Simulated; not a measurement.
Input

```
crystal:
  periodic: [false, false, false]
  atoms:
    - {symbol: O, position_ang: [-0.344549, -0.669946, -2.990390]}
    - {symbol: C, position_ang: [-0.025711, 0.280381, -2.414137]}
    - {symbol: O, position_ang: [0.293465, 1.231902, -1.837985]}
    - {symbol: Ge, position_ang: [0.016920, -0.163855, 1.450841]}
    - {symbol: H, position_ang: [-0.151603, -0.928890, 2.770186]}
    - {symbol: H, position_ang: [1.476365, 0.278862, 1.292955]}
    - {symbol: H, position_ang: [-0.902989, 1.062707, 1.443191]}
    - {symbol: H, position_ang: [-0.361998, -1.091263, 0.285340]}
basis:
  gaussian: {orbitals: "def2-TZVPPD.json"}
hamiltonian: {xc: pbe0, dispersion: d4}
output: {orbitals: {seedname: orbitals}}
```

Command:

```sh
dft run in.yaml --threads 4 --pin off --events-out ev --progress --plain --max-ram 9574MiB
```

Geometry: PBE0-D4/def2-TZVP.

These are results of an electronic-structure code, RKS PBE0-D4/def2-TZVPPD, not measurements.

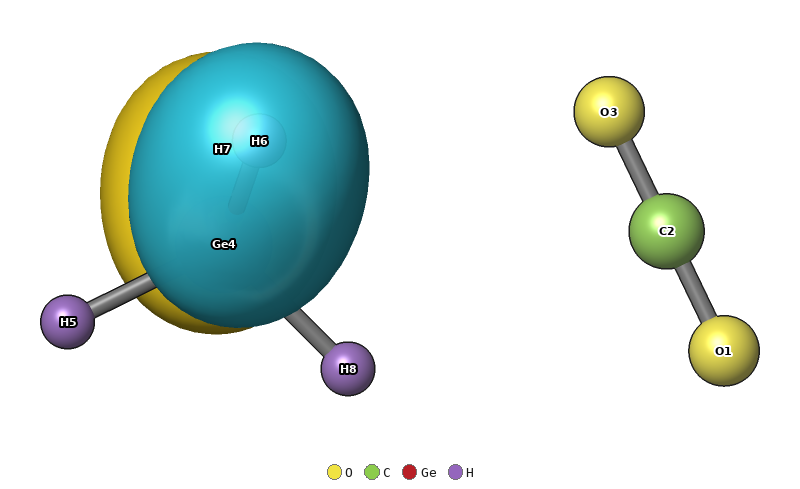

CO2···GeH4 (SMILES O=C=O.[GeH4]). The HOMO−1 at ±0.15 Å⁻³ᐟ² (yellow and cyan are the two phases), seen across its widest extent.

Q: Describe this orbital and give its energy.

A: By Hirshfeld shares it lies mainly on Ge4 (about 45 %), H6 (about 25 %) and H7 (about 25 %). Its energy is −9.70 eV.

The PBE0-D4/def2-TZVPPD run behind this (8 atoms in its input) needed 2.4 s on 4 threads of Arm Neoverse V2. The host was shared, so the time is rough. The program was a development build.
